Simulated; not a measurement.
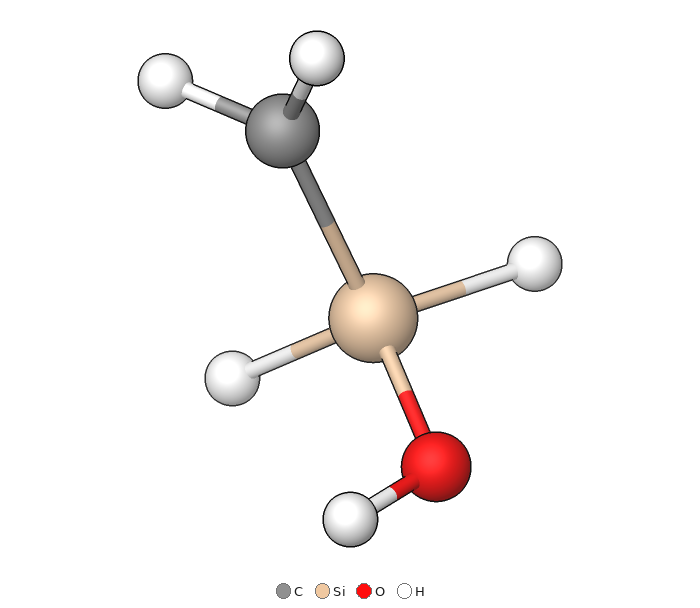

(Drawn from a calculation with the program.)

Every bond is drawn as one stick, whatever its order.

Charge 0, doublet. Geometry: moved along internal coordinates away from the minimum.

Identify the structure.

The molecule is CH5OSi. As SMILES it reads `[CH2][SiH2]O`. It has no ring. Among its groups: Si–H bond, Si–O bond. It is an open-shell species. Coordination: 1 C trigonal planar; 1 Si tetrahedral; 1 O bent.

The PBE-D4/def2-TZVPP run behind this (8 atoms in its input) took 4.7 s of wall time on 4 threads (processor not recorded). The program was a development build.
